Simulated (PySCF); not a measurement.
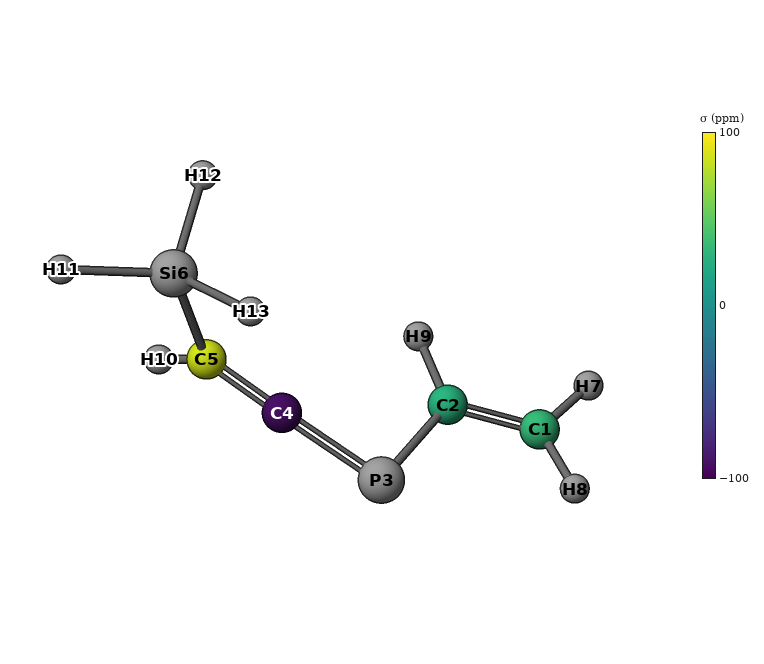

Atoms are coloured by their isotropic NMR shieldings (C only, the others grey). Geometry: a distorted geometry made from a computed GFN2-xTB structure, not a minimum. Method: GIAO PBE0/pcSseg-1 NMR shielding, non-relativistic, gas phase (PySCF 2.14.0).

**Which C atom is the most shielded (lowest chemical shift)?**

C5 (85.3 ppm).

**Which C atom is the least shielded (highest chemical shift)?**

C4 (−90.8 ppm).

**How wide is the range of C shifts?**

176.1 ppm.

List the isotropic NMR shieldings of the C atoms.

```tsv
atom	σ (ppm)
C1	34.0
C2	27.8
C4	−90.8
C5	85.3
```

The PBE0/pcSseg-1 NMR shielding run behind this (13 atoms in its input) took 18 s (wall time) on one thread of Arm Neoverse V1, with a peak memory of 0.71 GiB. The host was shared, so the time is rough.
